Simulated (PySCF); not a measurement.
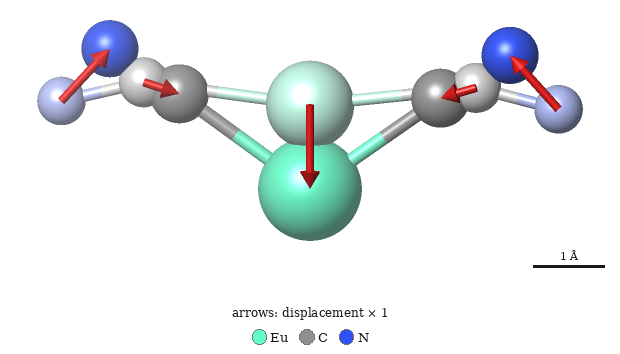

This is a relaxation of EuC₂N₂ (charge +1). The starting structure is drawn faded, the final one solid; red arrows show the displacements, at their true length. The two geometries are superimposed by the best rigid fit.

The picture is a ball-and-stick view, seen face on.

The start is a saddle point found before, displaced along its imaginary mode.

Level of theory: RKS r2SCAN, Eu lcecp-1-SVP with ECP52, C def2-SVP, N def2-SVP; non-relativistic Hamiltonian with scalar-relativistic core potentials; density fitting (PySCF).

The input:
```
mol = gto.M(atom='''
Eu    -0.01937     0.02603    -0.00000
C      0.14928    -0.20054     2.37191
N     -0.02214     0.02975     3.54783
C      0.14928    -0.20054    -2.37191
N     -0.02214     0.02975    -3.54783''',
    basis={'Eu': 'lcecp-1-SVP', 'C': 'def2-SVP', 'N': 'def2-SVP'},
    ecp={'Eu': 'lcecp-1-SVP'},
    charge=1, spin=0)
mf = dft.RKS(mol, xc='R2SCAN')
mf.grids.atom_grid = (50, 194)  # f atoms: at least (60, 302), unpruned
mf = mf.density_fit()  # Eu AutoAux, C def2-universal-JKFIT, N def2-universal-JKFIT
mf.conv_tol = 1e-08; mf.max_cycle = 55
mf.kernel(dm0)
# quasi-Newton relaxation in Cartesian coordinates to a largest gradient under 0.00045 Eh/bohr, steps kept in the point group
```

Run as
```bash
OMP_NUM_THREADS=2 python run.py
```

### Describe the change and its energy.

Eu1 moves most after the best rigid fit: 1.20 Å. Largest moves by element: Eu 1.20 Å, N 1.03 Å, C 0.53 Å. Near-neighbour distances that change, for instance: Eu1–C2 2.389 → 2.291 Å, C2–N3 1.210 → 1.174 Å. Among the angles between lasting bonds that change: C2–Eu1–C4 166.4° → 109.0°, Eu1–C2–N3 159.5° → 176.9°. The energy falls by 17.4 kcal/mol in 27 geometry steps. Largest force component: 3.5 eV/Å at the start, 0.0043 eV/Å at the end. The forces were under the threshold at step 24 (counted from 0), but the run went on from there. The run took 2 min on 2 threads of Arm Neoverse V1 (shared host), peak memory 0.86 GiB.
